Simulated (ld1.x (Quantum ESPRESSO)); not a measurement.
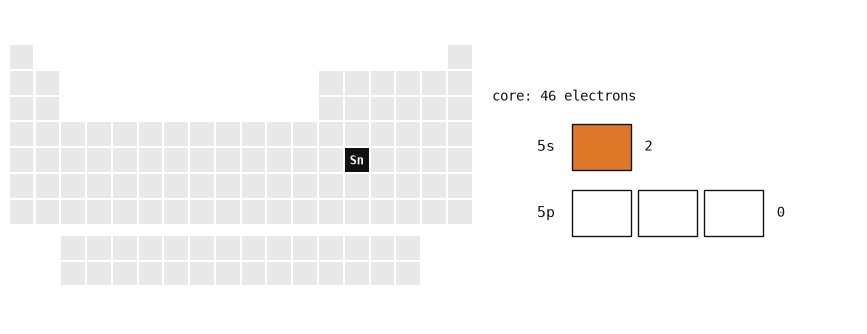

*Left, the place of tin in the periodic table; right, the valence shells of the reference configuration: a box for each of the 2l + 1 orbitals, shaded by the share of the shell that is filled, with the electron count at the right.*

Sn: pseudopotential generation

System: tin (Sn, Z = 50), core [Kr] 4d10, reference valence 5s2 5p0 (an ion of charge +2), valence charge 4.
Method: ultrasoft potential, PBE, scalar-relativistic, made with ld1.x (Quantum ESPRESSO) 7.5.

### Input file
```
 &input
   title='Sn', zed=50., rel=1, dft='PBE', iswitch=3,
   config='[Kr] 4d10 5s2 5p0',
   nld=2, rlderiv=2.50, eminld=-4.0, emaxld=5.0, deld=0.02
 /
 &inputp
   pseudotype=3, tm=.true., lloc=-1, rcloc=2.20,
   nlcc=.false.,
   which_augfun='PSQ', rmatch_augfun=1.15,
   file_pseudopw='Sn.UPF', file_wfcaegen='ae.wfc', file_wfcncgen='nc.wfc', file_beta='beta', file_chi='chi', file_wfcusgen='us.wfc'
 /
4
5S  1  0   2.00   0.00  1.25  1.75  0.0
5S  1  0   0.00  -1.55  1.25  1.75  0.0
5P  2  1   0.00   0.00  2.15  2.30  0.0
5P  2  1   0.00   1.00  2.15  2.30  0.0
 &test
   configts(1)='5s2 5p0'
 /
```

Run as:
```bash
ld1.x < Sn.in > Sn.out
```

### Output
```
     Program LD1 v.7.5
     --------------------------- All-electron run ----------------------------

     Sn
     scalar relativistic calculation

     atomic number is 50.00
     dft =PBE   lsd =0 sic =0 latt =0  beta=0.20 tr2=1.0E-14
     Exchange-correlation= PBE
                           (   1   4   3   4   0   0   0)
     mesh =1243 r(mesh) = 100.78374 a.u. xmin = -7.00 dx = 0.01250
     1 Ry =  13.60569312 eV, c = 137.03599908

     n l     nl                  e(Ry)          e(Ha)          e(eV)
     1 0     1S 1( 2.00)     -2133.8080     -1066.9040    -29031.9369
     2 0     2S 1( 2.00)      -323.2215      -161.6108     -4397.6527
     2 1     2P 1( 6.00)      -290.2836      -145.1418     -3949.5100
     3 0     3S 1( 2.00)       -63.4117       -31.7058      -862.7597
     3 1     3P 1( 6.00)       -52.6487       -26.3243      -716.3216
     4 0     4S 1( 2.00)       -11.1266        -5.5633      -151.3854
     4 1     4P 1( 6.00)        -7.8756        -3.9378      -107.1526
     3 2     3D 1(10.00)       -36.0828       -18.0414      -490.9322
     4 2     4D 1(10.00)        -3.1758        -1.5879       -43.2083
     5 0     5S 1( 2.00)        -1.9176        -0.9588       -26.0907
     5 1     5P 1( 0.00)        -1.3077        -0.6538       -17.7915

     final scf error:  5.0E-15 reached in  22 iterations

     Etot =  -12352.880119 Ry,   -6176.440059 Ha, -168069.496084 eV

     Ekin =   12897.704666 Ry,    6448.852333 Ha,  175482.211679 eV
     Encl =  -29810.617128 Ry,  -14905.308564 Ha, -405594.108456 eV
     Eh   =    4888.687094 Ry,    2444.343547 Ha,   66513.976379 eV
     Exc  =    -328.654751 Ry,    -164.327375 Ha,   -4471.575685 eV

     normalization and overlap integrals

     s(1S/1S) =  1.000000  <r> =   0.0291  <r2> =    0.0011  r(max) =   0.0188
     s(2S/2S) =  1.000000  <r> =   0.1255  <r2> =    0.0186  r(max) =   0.1054
     s(2P/2P) =  1.000000  <r> =   0.1096  <r2> =    0.0147  r(max) =   0.0853
     s(3S/3S) =  1.000000  <r> =   0.3393  <r2> =    0.1317  r(max) =   0.3090
     s(3P/3P) =  1.000000  <r> =   0.3377  <r2> =    0.1323  r(max) =   0.3013
     s(4S/4S) =  1.000000  <r> =   0.8185  <r2> =    0.7581  r(max) =   0.7412
     s(4P/4P) =  1.000000  <r> =   0.8856  <r2> =    0.8962  r(max) =   0.7890
     s(3D/3D) =  1.000000  <r> =   0.3146  <r2> =    0.1175  r(max) =   0.2498
     s(4D/4D) =  1.000000  <r> =   1.0912  <r2> =    1.4108  r(max) =   0.8829
     s(5S/5S) =  1.000000  <r> =   2.2162  <r2> =    5.5337  r(max) =   1.9406
     s(5P/5P) =  1.000000  <r> =   2.6767  <r2> =    8.1050  r(max) =   2.3117

     ------------------------ End of All-electron run ------------------------

     --------------------- Generating US pseudopotential ---------------------

      Generating local potential from pseudized AE potential:
      Matching radius rcloc =   2.2000

      Local pseudo, rcloc= 2.199 Estimated cut-off energy=     4.79 Ry
      Wfc-us  5S rcutus= 1.756  Estimated cut-off energy=    13.69 Ry
      Wfc-us  5S rcutus= 1.756  Estimated cut-off energy=    14.10 Ry
      Wfc-us  5P rcutus= 2.312  Estimated cut-off energy=    14.01 Ry
      Wfc-us  5P rcutus= 2.312  Estimated cut-off energy=    19.40 Ry

     Q pseudized with Bessel functions
     Expected ecutrho=     173.6076 due to l1=  1   l2=  1

       Warning: n=1, l=0 expected 0 nodes, found 1
       Setting wfc to zero for this iteration
       (This warning will only be printed once per wavefunction)

       Zero norm: self consistency problem; state:  1 (l=  0, j=0.0)

     ------------------- End of pseudopotential generation -------------------

     --------------------------- All-electron run ----------------------------

     Sn
     scalar relativistic calculation

     atomic number is 50.00
     dft =PBE   lsd =0 sic =0 latt =0  beta=0.20 tr2=1.0E-14
     Exchange-correlation= PBE
                           (   1   4   3   4   0   0   0)
     mesh =1243 r(mesh) = 100.78374 a.u. xmin = -7.00 dx = 0.01250
     1 Ry =  13.60569312 eV, c = 137.03599908

     n l     nl                  e(Ry)          e(Ha)          e(eV)
     1 0     1S 1( 2.00)     -2133.8080     -1066.9040    -29031.9369
     2 0     2S 1( 2.00)      -323.2215      -161.6108     -4397.6527
     2 1     2P 1( 6.00)      -290.2836      -145.1418     -3949.5100
     3 0     3S 1( 2.00)       -63.4117       -31.7058      -862.7597
     3 1     3P 1( 6.00)       -52.6487       -26.3243      -716.3216
     4 0     4S 1( 2.00)       -11.1266        -5.5633      -151.3854
     4 1     4P 1( 6.00)        -7.8756        -3.9378      -107.1526
     3 2     3D 1(10.00)       -36.0828       -18.0414      -490.9322
     4 2     4D 1(10.00)        -3.1758        -1.5879       -43.2083
     5 0     5S 1( 2.00)        -1.9176        -0.9588       -26.0907
     5 1     5P 1( 0.00)        -1.3077        -0.6538       -17.7915

     final scf error:  5.0E-15 reached in  22 iterations

     Etot =  -12352.880119 Ry,   -6176.440059 Ha, -168069.496084 eV

     Ekin =   12897.704666 Ry,    6448.852333 Ha,  175482.211679 eV
     Encl =  -29810.617128 Ry,  -14905.308564 Ha, -405594.108456 eV
     Eh   =    4888.687094 Ry,    2444.343547 Ha,   66513.976379 eV
     Exc  =    -328.654751 Ry,    -164.327375 Ha,   -4471.575685 eV

     normalization and overlap integrals

     s(1S/1S) =  1.000000  <r> =   0.0291  <r2> =    0.0011  r(max) =   0.0188
     s(2S/2S) =  1.000000  <r> =   0.1255  <r2> =    0.0186  r(max) =   0.1054
     s(2P/2P) =  1.000000  <r> =   0.1096  <r2> =    0.0147  r(max) =   0.0853
     s(3S/3S) =  1.000000  <r> =   0.3393  <r2> =    0.1317  r(max) =   0.3090
     s(3P/3P) =  1.000000  <r> =   0.3377  <r2> =    0.1323  r(max) =   0.3013
     s(4S/4S) =  1.000000  <r> =   0.8185  <r2> =    0.7581  r(max) =   0.7412
     s(4P/4P) =  1.000000  <r> =   0.8856  <r2> =    0.8962  r(max) =   0.7890
     s(3D/3D) =  1.000000  <r> =   0.3146  <r2> =    0.1175  r(max) =   0.2498
     s(4D/4D) =  1.000000  <r> =   1.0912  <r2> =    1.4108  r(max) =   0.8829
     s(5S/5S) =  1.000000  <r> =   2.2162  <r2> =    5.5337  r(max) =   1.9406
     s(5P/5P) =  1.000000  <r> =   2.6767  <r2> =    8.1050  r(max) =   2.3117

     ------------------------ End of All-electron run ------------------------

     Computing logarithmic derivative in   2.50740

 %%%%%%%%%%%%%%%%%%%%%%%%%%%%%%%%%%%%%%%%%%%%%%%%%%%%%%%%%%%%%%%%%%%%%%%%%%%%%%
     Error in routine chargeps (1):
     negative rho
 %%%%%%%%%%%%%%%%%%%%%%%%%%%%%%%%%%%%%%%%%%%%%%%%%%%%%%%%%%%%%%%%%%%%%%%%%%%%%%

     stopping ...
```

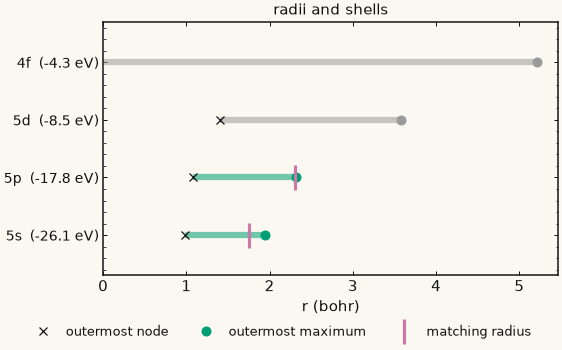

*Outer shells of the all-electron reference atom: each bar runs from the outermost node (or the nucleus) to the outermost maximum of u(r); the tick is the radius chosen for the pseudo-wave. Shells without a tick have no pseudo-wave of their own. Levels, nodes and maxima are from ld1.x, scalar-relativistic.*

- Radii against the shells: 5s: 1.75 bohr, between node and maximum; 5p: 2.30 bohr, between node and maximum.

### Outcome

| quantity | value |
| --- | --- |
| outcome | ended with an error |
| hardware | 1 CPU thread, shared host |

### Diagnosis

The generator stopped with the message “chargeps: negative rho”. In words: the spherical valence density built from the smooth waves and the augmentation charge turned negative at some radius.

Timing: the run behind this lasted 0.31 s of wall time on one thread (processor not recorded).
